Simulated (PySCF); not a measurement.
**C2H8GeO3S: density, localisation and related maps**

```yaml
atoms:
  - { symbol: C, position_ang: [-1.6854, 0.9600, 0.0207] }
  - { symbol: S, position_ang: [-0.9689, -0.6705, 0.3509] }
  - { symbol: O, position_ang: [-2.0241, -1.6386, 0.4401] }
  - { symbol: O, position_ang: [-0.0940, -0.5465, 1.4990] }
  - { symbol: C, position_ang: [0.1282, -1.0162, -1.0626] }
  - { symbol: O, position_ang: [1.1950, -0.1759, -0.9946] }
  - { symbol: Ge, position_ang: [2.0159, 0.4074, 0.5068] }
  - { symbol: H, position_ang: [-0.8932, 1.5955, -0.3563] }
  - { symbol: H, position_ang: [-2.4773, 0.8346, -0.7058] }
  - { symbol: H, position_ang: [-2.0757, 1.3482, 0.9531] }
  - { symbol: H, position_ang: [-0.4522, -0.8455, -1.9730] }
  - { symbol: H, position_ang: [0.3912, -2.0745, -0.9736] }
  - { symbol: H, position_ang: [2.4705, -0.6921, 1.4038] }
  - { symbol: H, position_ang: [1.2904, 1.5524, 1.1504] }
  - { symbol: H, position_ang: [3.1754, 0.9696, -0.2809] }
```

Geometry: GFN2-xTB.

Method: wB97X-D/def2-SVPD, SCF density, gas phase (PySCF 2.14.0).

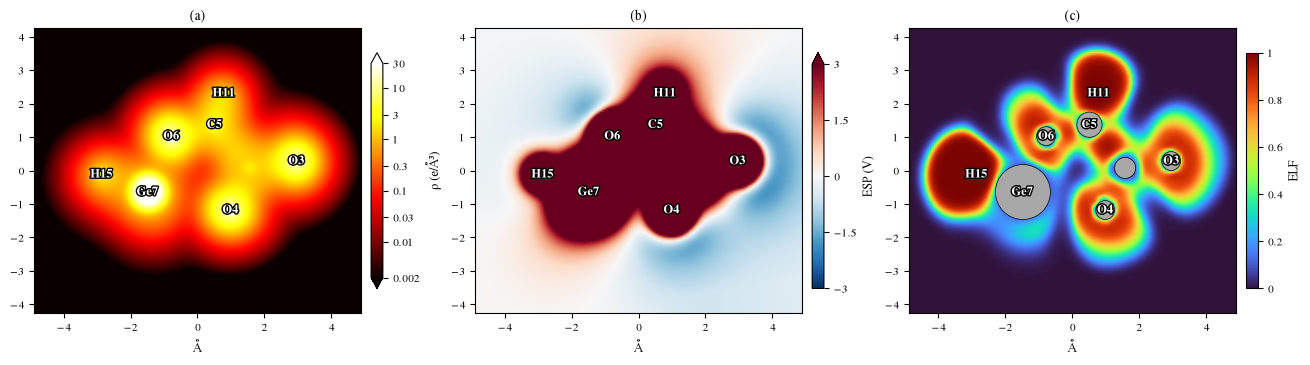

Figure 1. (a) electron density; (b) electrostatic potential; (c) ELF on the plane of atoms O6, Ge7 and H15. Grey discs cover the atomic cores in the ELF map.

Q: Read the bonding off the picture.

A: The plane passes through O, C, Ge and H nuclei.
C–O (1.36 Å): ρ at the midpoint is about 2.3 e/Å³, with its minimum of 2 e/Å³ about 0.5 Å from C; the ELF peaks at about 0.90 between the atoms; a polar covalent bond.
Ge–O (1.81 Å): ρ is about 0.86 e/Å³ halfway; the ELF peaks at about 0.85 in the valence shell of O, 0.6 Å from its nucleus, and is about 0.30 at the midpoint.
C–H (1.09 Å): the density is about 2 e/Å³ at the midpoint; the ELF climbs to about 1 towards the hydrogen, as it does in any bond to H: a covalent bond by its length.
Ge–H (1.51 Å): the density is about 1.1 e/Å³ at the midpoint; the ELF climbs to about 1 towards the hydrogen.
The ELF also peaks beside O4, O3 and O6, away from the bonds: lone-pair regions.
In this plane, outside the dense part of the molecule, the potential is most negative (−1.8 V) near O3.

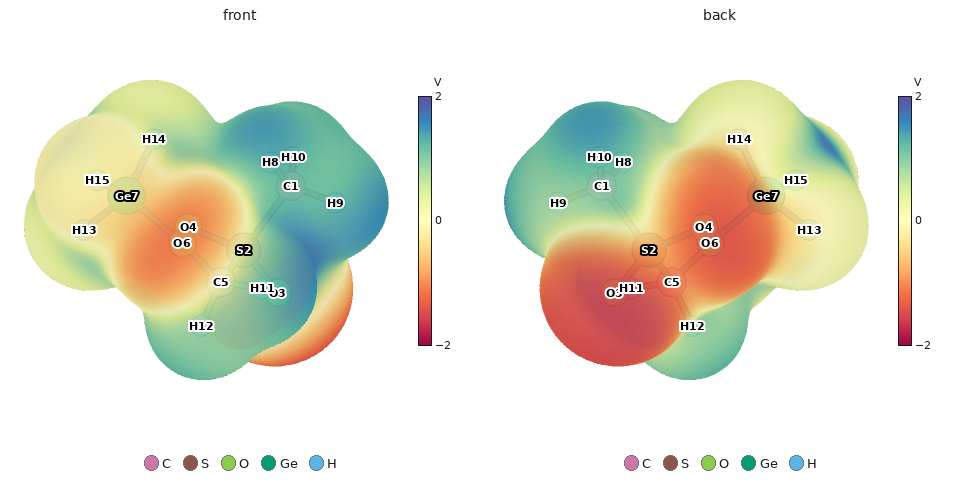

Figure 2. The molecular electrostatic potential painted on the density surface at 0.002 e/bohr³, seen from the front and from behind; red is negative and blue positive.

Q: Which sites attract a positive test charge, and which a negative one?

A: A positive charge is drawn to the negative regions and a negative charge to the positive ones. The most negative region (about −1.6 V) lies over O3, the most positive (about +1.6 V) over C1, S2, Ge7 and H11. O3 is a likely acceptor of a hydrogen bond.

Q: How polar is the molecule by this calculation?

A: Its dipole moment is 2.95 D.

Timing: the TDDFT wB97X-D/def2-SVPD run behind this (15 atoms in its input) needed 2.4 min (wall time) on one thread of Arm Neoverse N1, with a peak memory of 0.99 GiB. The host was shared, so the time is rough.
